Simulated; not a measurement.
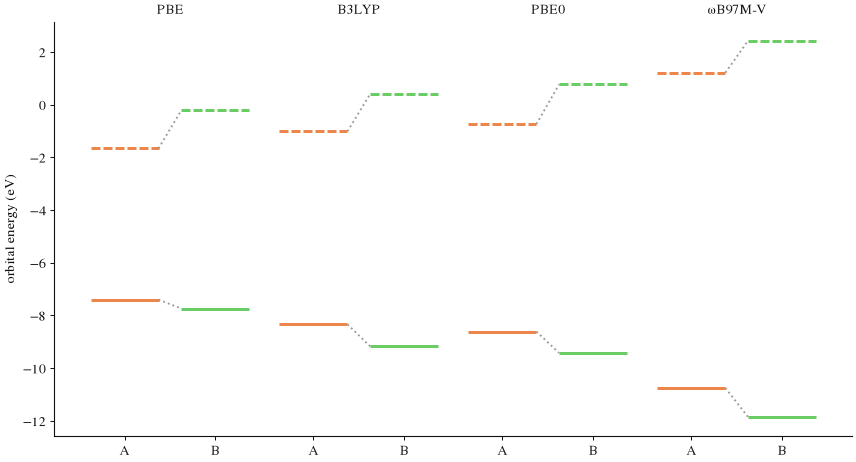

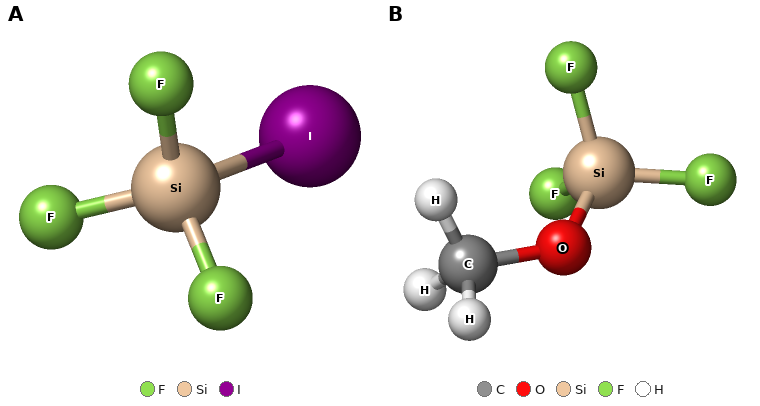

One change: A, SiIF₃ (SMILES F[Si](F)(F)I), becomes B, CH₃F₃OSi (SMILES CO[Si](F)(F)F). I on Si is replaced by CH₃O (bound through O). HOMO (solid) and LUMO (dashed) computed in def2-TZVPP at PBE0-D4/def2-TZVP geometries, both minima by their frequencies, gas phase. Empty levels above zero depend strongly on the basis.

Question: What does the change do to HOMO and LUMO?

Answer: PBE: the HOMO falls by 0.34 eV, the LUMO rises by 1.44 eV, and the separation goes from 5.74 to 7.52 eV. B3LYP: the HOMO falls by 0.83 eV, the LUMO rises by 1.42 eV, and the separation goes from 7.32 to 9.58 eV. PBE0: the HOMO falls by 0.82 eV, the LUMO rises by 1.51 eV, and the separation goes from 7.87 to 10.19 eV. ωB97M-V: the HOMO falls by 1.10 eV, the LUMO rises by 1.21 eV, and the separation goes from 11.97 to 14.27 eV.

Question: Do the functionals agree on the effect?

Answer: They agree on the direction for both levels; the HOMO shift lies between −1.10 and −0.34 eV and the LUMO shift between 1.21 and 1.51 eV, while the separations themselves differ by up to 6.8 eV between functionals.

Note: core potentials past krypton; spin-orbit coupling is left out, and with I it can shift these values.
